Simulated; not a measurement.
# Ge(100) slab, H on both faces (90 atoms): from LDA to hybrid functionals, part 3 of 3

Wanted: a ladder of functionals for Ge(100) slab, H on both faces (90 atoms) at one geometry.

Kohn-Sham DFT, PBE, PAW (set soft_2), plane waves.

The cell: 54 Ge and 36 H. The Brillouin zone is sampled at Γ only, in a cell whose shortest periodic width is 12 Å.

So far. Step 5 (Functional LDA): Forces differ from the reference by 86 meV/Å r.m.s., 22 % of their size; the gap by -0.16 eV. Step 6 (Functional PBEsol): Forces differ from the reference by 58 meV/Å r.m.s., 14 % of their size; the gap by -0.043 eV.

## Step 8: The reference in detail

The comparisons rest on this run, so its electronic structure is set out here.

Length of the force by element:

```csv
element,coordination,atoms,mean length of the force (eV/Å),spread,least,most
Ge,all,54,0.635,0.400,0.170,2.26
H,all,36,0.507,0.318,0.153,1.60
```

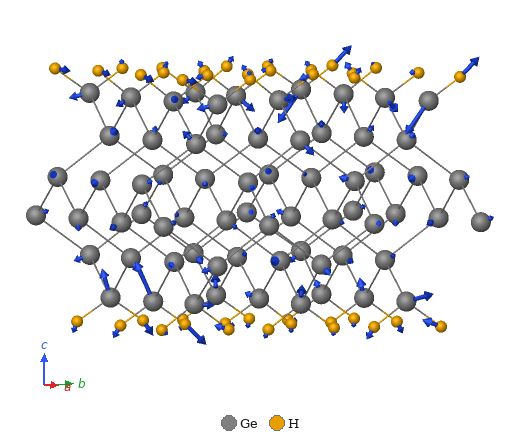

Forces as arrows; the longest in the cell is 2.26 eV/Å. Bonds to atoms that aren't drawn are left out. Some periodic images of atoms are drawn too.

Löwdin charges by element (they lack the spilled electrons, 0.023 e an atom on average):

```csv
element,coordination,atoms,mean charge (e),spread,least,most
Ge,all,54,0.0639,0.0793,-0.0101,0.186
H,all,36,-0.0391,0.0026,-0.0448,-0.0325
```

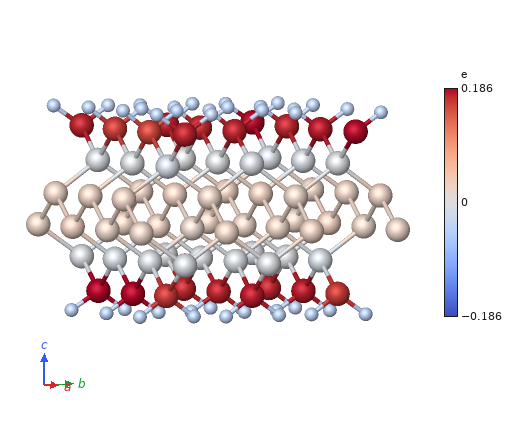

Atoms coloured by Löwdin charge. Bonds to atoms that aren't drawn are left out. Some periodic images of atoms are drawn too.

By region:

```csv
region,atoms,mean length of the force (eV/Å)
slab,54,0.635
hydrogen,36,0.507
```

States in the cell by windows of 1 eV, zero at the Fermi level; the larger projections on atomic orbitals stand beside the total:

```csv
from (eV),to (eV),total,slab,Ge p,Ge s,H s,hydrogen
-14,-13,0.0,0.0,0.0,0.0,0.0,0.0
-13,-12,0.1,0.1,0.0,0.1,0.0,0.0
-12,-11,10.5,9.7,1.6,8.1,0.7,0.7
-11,-10,18.2,16.4,3.8,12.6,1.7,1.7
-10,-9,25.3,20.9,4.8,16.0,4.3,4.3
-9,-8,13.8,11.6,3.4,8.1,2.1,2.1
-8,-7,12.6,10.8,4.3,6.5,1.6,1.6
-7,-6,18.3,15.8,7.5,8.3,2.2,2.2
-6,-5,14.6,9.8,6.9,2.9,4.6,4.6
-5,-4,16.6,9.1,6.6,2.6,7.3,7.3
-4,-3,30.0,27.2,25.3,1.8,2.4,2.4
-3,-2,31.2,25.2,24.8,0.3,5.9,5.9
-2,-1,44.7,40.5,39.5,1.0,3.9,3.9
-1,0,14.7,14.2,14.2,0.0,0.5,0.5
0,1,1.4,1.4,1.4,0.0,0.0,0.0
1,2,22.0,20.0,10.3,9.7,1.1,1.1
2,3,36.0,30.1,22.5,7.5,2.5,2.5
3,4,27.0,18.4,15.2,3.2,2.5,2.5
4,5,48.9,30.9,26.3,4.6,4.8,4.8
```

The curve was stored every 0.10 eV, coarse against its broadening of 0.08 eV, so these counts are rough.

With fixed occupations the program's Fermi level is the highest filled level; weight inside the gap is the broadening of levels at its edges.

Between -25 and -14 eV lie 540 more states.

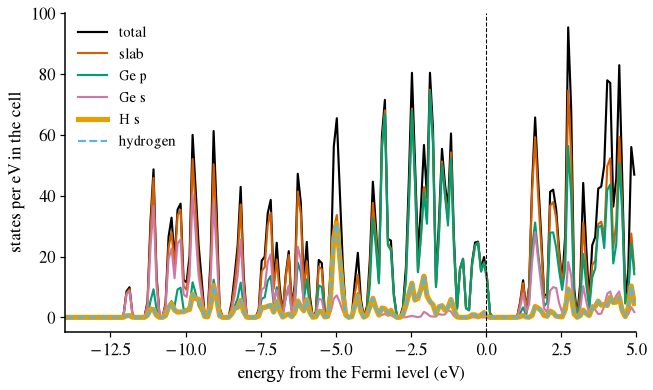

Total and projected density of states, with the broadening of the input.

The levels nearest the highest filled one (over half full), pooled over k-points and spins:

```csv
level less the highest filled one (eV),occupation
-0.445,2
-0.386,2
-0.286,2
-0.228,2
-0.0856,2
0,2
1.22,0
1.53,0
1.54,0
1.56,0
1.65,0
1.66,0
```

Planar average of the electrostatic potential energy along the normal, with the Fermi level as zero, after a running mean with a triangular window 4 Å wide at its base:

```csv
height (Å),potential energy (eV)
0.0,4.45
0.9,4.45
1.6,4.45
2.5,4.44
3.3,4.41
4.2,4.05
4.9,2.97
5.8,0.66
6.7,-1.76
7.4,-2.94
8.2,-3.45
9.1,-3.47
10.0,-3.52
10.7,-3.51
11.6,-3.50
12.4,-3.48
13.3,-3.07
14.0,-2.04
14.9,0.25
15.8,2.68
16.5,3.93
17.4,4.43
18.2,4.46
19.1,4.46
19.8,4.46
20.7,4.46
```

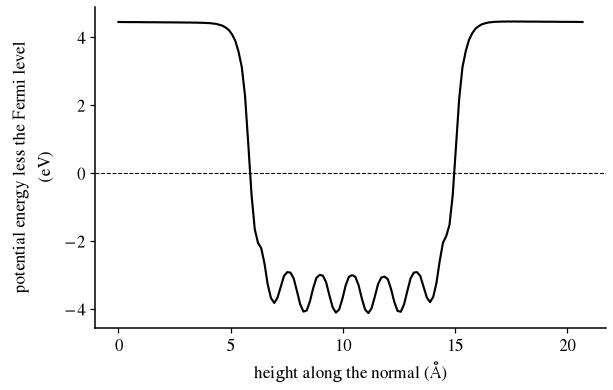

Planar average of the electrostatic potential energy; the dashed line is the Fermi level.

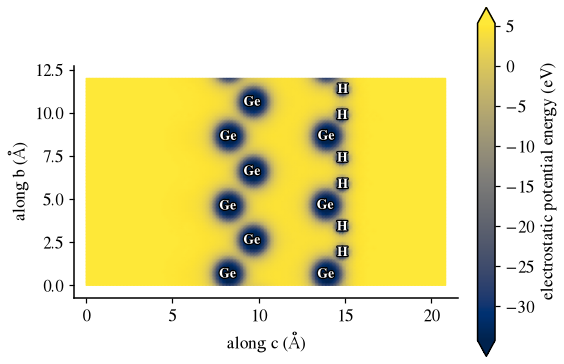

Electrostatic potential energy in the cb plane at fractional x = 0.000, with atoms of Ge and H within 0.2 Å of it. With pseudopotentials it is smooth inside the atoms' cores, unlike the true potential. The map starts off the cell's origin, so that atoms lie inside it.

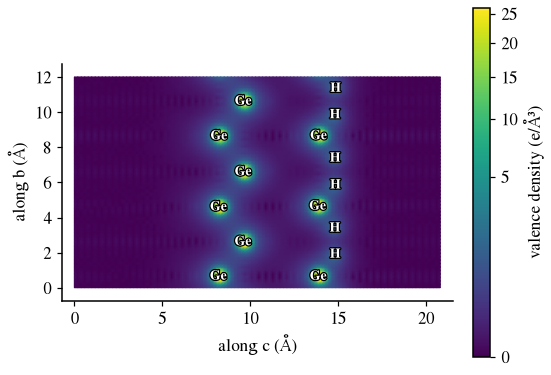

Valence density in the cb plane at fractional x = 0.000, with atoms of Ge and H within 0.2 Å of it. It is the smooth field of the valence electrons, not physical close to the nuclei. The map starts off the cell's origin, so that atoms lie inside it. The colour scale is stretched toward low values.

Mean Löwdin charges: Ge +0.06, H -0.04 e. Charges this small depend on the projection, at times even in sign. The largest share in the top eV of filled states is Ge p (97 % of the projected weight), and in the lowest eV of empty states Ge p (53 % of the projected weight). The potential stands 4.46 eV above the highest filled level over the upper face and 4.45 eV under the lower one, a reading of the ionisation potential at this level on the run's k-points.

## Step 9: Local order

These statistics describe the geometry on which the runs were made.

Normalised to the volume that the atoms fill. g(r), total and by pair (bins of 0.2 Å):

```csv
r (Å),total,Ge-Ge,Ge-H,H-H
1.40,1.01,0.00,1.06,3.15
1.60,2.63,0.00,3.96,4.55
1.80,0.00,0.00,0.00,0.00
2.00,0.00,0.00,0.00,0.00
2.20,0.00,0.00,0.00,0.00
2.40,2.55,6.23,0.00,1.91
2.60,0.22,0.20,0.00,0.91
2.80,0.40,0.00,0.82,0.00
3.00,0.27,0.00,0.56,0.00
3.20,0.68,0.00,1.42,0.00
3.40,0.35,0.00,0.72,0.00
3.60,0.00,0.00,0.00,0.00
3.80,0.00,0.00,0.00,0.00
4.00,3.40,6.78,0.55,4.37
4.20,1.61,0.00,2.85,1.49
4.40,0.31,0.00,0.52,0.41
4.60,1.09,2.78,0.00,0.57
4.80,0.86,1.79,0.11,0.99
5.00,0.41,0.00,0.84,0.00
5.20,0.38,0.00,0.79,0.00
5.40,0.44,0.00,0.87,0.16
5.60,0.95,1.56,0.00,2.44
5.80,0.07,0.13,0.00,0.15
6.00,0.39,0.01,0.81,0.00
6.20,0.87,2.23,0.14,0.00
6.40,0.36,0.00,0.65,0.30
6.60,0.85,0.00,1.73,0.11
6.80,0.41,0.38,0.31,0.75
```

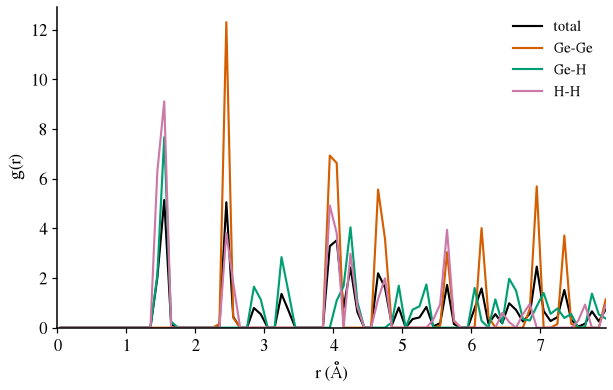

Pair distribution functions.

Bonds by pair of elements; cutoffs follow the first minimum of g(r), held within bounds set by covalent radii, and pairs that aren't listed don't count as bonded:

```csv
pair A-B,cutoff (Å),bonds,mean length (Å),spread (Å),shortest (Å),B about A,A about B
Ge-Ge,2.88,90,2.45,0.026,2.39,3.33,3.33
Ge-H,1.89,36,1.52,0.033,1.44,0.667,1
```

How many atoms have how many bonded neighbours:

```csv
element,mean,1,4
Ge,4,0,54
H,1,36,0
```

For some of the pairs, g(r) has its first main peak near 2.45 Å (Ge-Ge), 1.52 Å (Ge-H) and 1.50 Å (H-H). Counting bonds as in the table, all Ge atoms have 4 and all H atoms have 1 bonded neighbour.

The surroundings of Ge19, which bears the longest force, nearest first, numbered as they follow in the input and with coordinates relative to it.

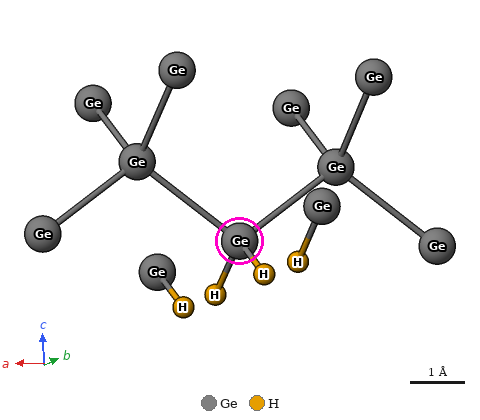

The atoms of the table, within 4.0 Å (arrows a, b, c point along x, y, z); some may hide others; the central atom is ringed.

```csv
atom,x,y,z,distance (Å),bonds,Löwdin charge (e),Fx,Fy,Fz (eV/Å)
Ge19,0.00,0.00,0.00,0.00,4,0.19,-0.01,-0.95,2.05
H68,0.03,1.19,-0.81,1.44,1,-0.04,0.01,1.19,-1.08
H67,0.01,-1.24,-0.83,1.49,1,-0.04,-0.01,-0.32,-0.51
Ge38,2.02,-0.02,1.46,2.49,4,-0.01,-0.44,0.04,-0.15
Ge20,-2.03,-0.03,1.46,2.50,4,-0.01,0.22,0.12,-0.41
H71,-0.01,2.73,-0.81,2.85,1,-0.04,0.04,0.31,-0.08
H76,0.01,-2.79,-0.83,2.91,1,-0.04,-0.01,0.25,-0.46
Ge37,3.98,-0.04,0.04,3.98,4,0.17,0.26,0.68,-0.06
Ge25,0.00,4.01,0.05,4.01,4,0.18,-0.05,-0.47,0.19
Ge1,-4.02,0.00,0.00,4.02,4,0.19,0.06,-0.44,1.31
Ge21,-2.01,1.99,2.86,4.02,4,0.02,-0.21,-0.14,0.07
Ge31,0.00,-4.02,0.02,4.02,4,0.18,0.20,-0.27,0.80
Ge39,1.98,1.98,2.89,4.02,4,0.02,0.13,0.25,-0.22
Ge33,-2.00,-2.02,2.88,4.05,4,0.03,0.18,-0.08,-0.35
Ge51,2.03,-2.02,2.87,4.05,4,0.02,-0.40,-0.25,-0.24
```

The column of bonds counts only the pairs Ge-Ge within 2.88 Å, Ge-H within 1.89 Å; other neighbours, such as metal atoms beside each other in a compound, aren't counted, and periodic images can show an atom twice.

## Step 10: Summary of results

| Quantity | Value |
| --- | --- |
| free energy per atom | -2583.1256 eV/atom |
| r.m.s. force component | 0.4008 eV/Å |
| gap (highest filled to lowest empty level) | 1.222 eV |
| potential in mid-vacuum, over the Fermi level | 4.455 eV |
| wall time of the 5 DFT runs | 25 min |

What this shows: In order of size, the gap is 1.06 eV (LDA), 1.18 eV (PBEsol), 1.22 eV (PBE), 1.59 eV (r2SCAN) and 2.04 eV (HSE06). Among the changes of functional, dispersion, potentials or spin set against this reference, functional r2SCAN (500 eV) moves the forces most, by 103 meV/Å r.m.s. (26 %). The gap changes by +0.82 eV with HSE06.

The highest filled and lowest empty levels differ by 1.22 eV at Γ alone; the mesh holds the band edges only if they fold onto it, so the gap at this level can be narrower or closed, and states at the surface or the caps may set it. The potential stands 4.46 eV above the highest filled level over the upper face and 4.45 eV under the lower one, a reading of the ionisation potential at this level on the run's k-points. Counting bonds as in the table, all Ge atoms have 4 and all H atoms have 1 bonded neighbour.

Caveats: The geometry was built by rule, was displaced at random and isn't relaxed at this level: its force components are 0.40 eV/Å r.m.s.

Measured cost of this study's runs, whether or not they are used above (SCF and DOS, Ge3H2, 90 atoms, k-mesh 1×1×1), all on 4 threads of Arm Neoverse V1, shared host:

| level | cutoff | wall time |
| --- | --- | --- |
| PBE | 420 eV | 81 s |
| HSE06 | 420 eV | 19 min |
| r2SCAN | 500 eV | 2.3 min |
| LDA | 420 eV | 66 s |
| PBEsol | 420 eV | 64 s |

[Logs are printed without paths, hosts, clocks, repeated set-up lines and the standing remarks that a program may print on its own settings, such as how far it seeks lower states.]

[Hosts, paths, dates, database ids (printed as entryN), source tags and the programs' standing remarks are cut or masked in the printed files.]
